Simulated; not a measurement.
# SiC/Be2C/TaN: a contact from a semiconductor to a metal, part 6 of 6

Is SiC/Be2C/TaN a contact for electrons or for holes? The semiconductor is SiC zinc blende(111), undoped, with its far face capped by hydrogen, and the metal is TaN rock salt(111), with Be2C fluorite(111) between them (whole trilayers). After relaxation the nearest pair at the metal is Ta–Be at 2.67 Å, at a slant. The common net has a side of 3.097 Å, which strains the semiconductor by +0.0 %, the layer between by +1.1 % and the metal by -0.9 %, against typed lattice constants near PBE's. The first steps treat the bulk crystals alone.

PBE DFT, plane waves, PAW files (the session's first sound run).

So far. Step 6 (The contact's transmission, atomic planes in the …): The semiconductor's channels close between -1.00 and +0.45 eV. In the worse lead the potential repeats within 26 meV, which the program flags as too much for a lead, so the metal lead, which has this step, is on the short side. At one or more of this run's solves the program warned of density in the dipole ramp over its bound, where dipole, forces and levels can be off.

## (9) A check of the settings

This step: PBE DFT, plane waves, PAW files; ballistic transmission by layer matching between semi-infinite leads; changed: output.transmission.kmesh = [14, 14].

System of this step: SiC/Be2C/TaN. The cell holds 35 atoms: 9 C, 7 Si, 4 Be, 7 Ta, 7 N and 1 H. Its edges and angles: a = 3.097 Å, b = 3.097 Å, c = 55.551 Å, α = 90.0°, β = 90.0°, γ = 120.0°. Regions: left electrode, 14 atoms (7 C and 7 Si); barrier, 6 atoms (4 Be and 2 C); right electrode, 14 atoms (7 Ta and 7 N). Vacuum lies along c.

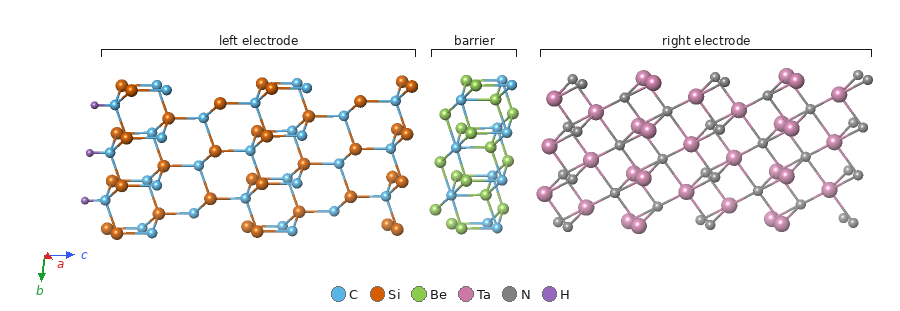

The cell of this step (carbon blue, silicon orange, beryllium green, tantalum pink, nitrogen grey, hydrogen purple). Bonds to atoms that aren't drawn are left out. 1×3×1 cells are drawn. Some periodic images of atoms are drawn too.

It is meant to test whether the mesh across the current is converged. Where the input is shown as a difference, that is against the step before, not the twin.

input.yaml reads:

```yaml
crystal:
  lattice:
    - [3.097, 0.0, 0.0]
    - [-1.5485, 2.6820806755, 0.0]
    - [0.0, 0.0, 55.550612642]
  atoms:
    - { symbol: C, position: [0.66666667, 0.33333333, 0.1458129733] }
    - { symbol: Si, position: [0.0, 0.0, 0.1571919538] }
    - { symbol: C, position: [0.0, 0.0, 0.1913331271] }
    - { symbol: Si, position: [0.33333333, 0.66666667, 0.2027121076] }
    - { symbol: C, position: [0.33333333, 0.66666667, 0.2368532809] }
    - { symbol: Si, position: [0.66666667, 0.33333333, 0.2482322614] }
    - { symbol: C, position: [0.66666667, 0.33333333, 0.2823734347] }
    - { symbol: Si, position: [0.0, 0.0, 0.2937524152] }
    - { symbol: C, position: [0.0, 0.0, 0.3278935885] }
    - { symbol: Si, position: [0.33333333, 0.66666667, 0.339272569] }
    - { symbol: C, position: [0.33333333, 0.66666667, 0.3734137423] }
    - { symbol: Si, position: [0.66666667, 0.33333333, 0.3847927228] }
    - { symbol: C, position: [0.66666667, 0.33333333, 0.4190618813] }
    - { symbol: Si, position: [0.0, 0.0, 0.4301084176] }
    - { symbol: Be, position: [0.33333333, 0.66666667, 0.4720255359] }
    - { symbol: C, position: [0.66666667, 0.33333333, 0.4828140091] }
    - { symbol: Be, position: [0.0, 0.0, 0.4925792711] }
    - { symbol: Be, position: [0.66666667, 0.33333333, 0.5163282229] }
    - { symbol: C, position: [0.0, 0.0, 0.527434525] }
    - { symbol: Be, position: [0.33333333, 0.66666667, 0.5378799954] }
    - { symbol: Ta, position: [0.66666667, 0.33333333, 0.5734997125] }
    - { symbol: "N", position: [0.0, 0.0, 0.596056061] }
    - { symbol: Ta, position: [0.33333333, 0.66666667, 0.6187629246] }
    - { symbol: "N", position: [0.66666667, 0.33333333, 0.6419652758] }
    - { symbol: Ta, position: [0.0, 0.0, 0.6651676271] }
    - { symbol: "N", position: [0.33333333, 0.66666667, 0.6883699784] }
    - { symbol: Ta, position: [0.66666667, 0.33333333, 0.7115723296] }
    - { symbol: "N", position: [0.0, 0.0, 0.7347746809] }
    - { symbol: Ta, position: [0.33333333, 0.66666667, 0.7579770322] }
    - { symbol: "N", position: [0.66666667, 0.33333333, 0.7811793834] }
    - { symbol: Ta, position: [0.0, 0.0, 0.8043817347] }
    - { symbol: "N", position: [0.33333333, 0.66666667, 0.8275840859] }
    - { symbol: Ta, position: [0.66666667, 0.33333333, 0.8507864372] }
    - { symbol: "N", position: [0.0, 0.0, 0.8739887885] }
    - { symbol: H, position: [0.66666667, 0.33333333, 0.1260112115] }
kpoints:
  mp_grid: { grid: [12, 12, 1] }
scf:
  occupations: { method: fermi_dirac, width: 0.1 }
  max_iter: 150
hamiltonian:
  xc: pbe
efield:
  axis: 3
  dipole_correction: true
output:
  transmission:
    kmesh: [14, 14]
    e_range: [-2.5, 2.5]
    de: 0.05
    leads: [[5, 7], [27, 29]]
  dos: { projected: true, e_range: [-6, 5], de: 0.05 }
  write_potential: true
  write_density: true
  volumetric_format: npy
```

Launch:

```console
$ dft run input.yaml --threads 4 --pin off --max-ram 16384MiB --backend cpu --events-out ev --progress --plain --runs-dir out
```

Numbers of over 12 decimals in the logs are rounded to 6 here.

Log:

```text
[...]
Crystal: 35 atoms, lattice volume = 461.426 Å³
Basis set: ecut = 420 eV, 8957 PW (Γ)
Bands: 135, of which v1, the nominal top of the filled ones, is band 100 counted from 1 (99 counted from 0)
Symmetry: 6 space group operations
[...]
k-points: 19 of 144 (time reversal used)
[...]
SCF iter   1: F=—  HF=-79321.536308 eV  |F-HF|=—  |Δ(HF+E_count)|=         —  Δρ=7.99e-3  dr2=1.48e1  ethr=1.77e-3  p=-0.200 e·Å  D=-7.85e-2 V/Å  ΔV_dip=4.36 eV  dr2_dipole=1.87e0  V_vac-E_F(+/−)=6.63/2.25 eV  ⟨swp⟩=9.4  Hψ=14545  notcnv=0  defer=71
[...]
SCF iter  19: F=-79321.329290 eV  HF=-79321.329290 eV  |F-HF|=7.08e-8  |Δ(HF+E_count)|=   2.78e-8  Δρ=1.87e-6  dr2=5.91e-8  ethr=5.03e-11  p=-0.191 e·Å  D=-7.50e-2 V/Å  ΔV_dip=4.17 eV  dr2_dipole=2.70e-8  V_vac-E_F(+/−)=7.39/3.22 eV  ⟨swp⟩=19.2  Hψ=10126  notcnv=0
[...]
SCF 1 converged in 19 iterations: F = -79321.329290 eV  dr2 = 5.91e-8
[...]
transmission: 116 of 1152 steps passed
transmission: 232 of 1152 steps passed
[...]
transmission: 1152 of 1152 steps passed
[...]
SCF converged after 19 iterations
Free energy (F): -79321.329290 eV
[...]
Internal energy: -79321.087699 eV  (E = F + TS)
E sigma→0 (E₀):  -79321.208495 eV
Entropy (-TS):   -0.241591 eV (-6.903 meV/atom)
Fermi energy:    9.695763 eV
Dipole field:    D = -0.075128 V/Å  (p = -0.191577 e·Å, saw-weighted, corrected)
Work function:   Φ+ = 7.3913 eV   Φ− = 3.2178 eV
[...]
--- Band table (eV; the first three rows and the last of 19) ---
  k-point 0: bands = [... 96 lower, 8.7618, 9.0138, 9.0138, 9.1902, 9.1902, 9.2153, 9.6087, 9.7717, ... 31 higher]
  k-point 1: bands = [... 96 lower, 8.6887, 8.8511, 8.9595, 9.0328, 9.2806, 9.4331, 9.5983, 9.8344, ... 31 higher]
  k-point 2: bands = [... 96 lower, 8.6736, 8.7848, 9.1016, 9.3236, 9.4935, 9.7112, 9.9134, 10.1312, ... 31 higher]
  k-point 18: bands = [... 96 lower, 9.3061, 9.4768, 9.6549, 9.6984, 10.1424, 10.2172, 10.3125, 10.7153, ... 31 higher]
--- Transmission ---
  basis      : 73 plane waves across, 48 finite elements along
  points     : 24, standing for a mesh of 14 x 14
[...]
channels       : 0.000000e0 a spin
[...]
slowest decay  : 0.1602 /Å at (0.5000, 0.0000)
[...]
channels       : 1.775510e0 a spin
[...]
slowest decay  : 0.0073 /Å at (0.2857, 0.1429)
  junction   : crystal 0 to crystal 1, 16.95 to 39.40 Å
    transmission   : 0.000000e0 a spin
[...]
```

Elapsed: 2.2 min, on 4 threads of Arm Neoverse V2, shared host; peak memory 2.4 GiB.

This number moved little. The mean transmission between -2.50 and +2.50 eV is 0.0512 against 0.0508 in the twin: no change within 1 %.

Side by side:

| quantity | this run | sound run | difference |
| --- | --- | --- | --- |
| channels of the upper lead | 1.7755 | 1.7778 | -0.00227 |

## (10) Results

* valence edge of the semiconductor lead against the Fermi level, 6 planes: -1.00 eV
* conduction edge of the semiconductor lead against the Fermi level, 6 planes: +0.40 eV
* valence edge of the semiconductor lead against the Fermi level, 9 planes: -1.00 eV
* conduction edge of the semiconductor lead against the Fermi level, 9 planes: +0.45 eV
* valence edge of the semiconductor lead against the Fermi level, 12 planes: -1.00 eV
* conduction edge of the semiconductor lead against the Fermi level, 12 planes: +0.45 eV

**Reading.** The metal's Fermi level lies in the gap of the semiconductor, 0.40 eV under the first conduction channel and 1.00 eV over the last valence one, as read in the lead, away from the contact; bands can bend on the way there. The edges are read from the typed mesh and energy grid, to 0.05 eV at best. Adding 6 atomic planes to the layer under the metal moves the conduction edge by +0.05 eV, about one grid step or less. The semiconductor is undoped and only a few nanometres thick, with its far face capped by hydrogen. A semilocal functional narrows gaps, and the two barriers add up to the gap, so their sum is too small. No spin-orbit coupling, phonons, disorder or image charges enter; the interfaces are ordered, one cell wide and lattice-matched by strain. Semilocal gaps are too small, which can bring a band edge of the barrier nearer to the Fermi level than it is.

[Logs are printed without paths, hosts, clocks, repeated set-up lines and the standing remarks that a program may print on its own settings, such as how far it seeks lower states.]

[Hosts, paths, dates, database ids (printed as entryN), source tags and the programs' standing remarks are cut or masked in the printed files.]
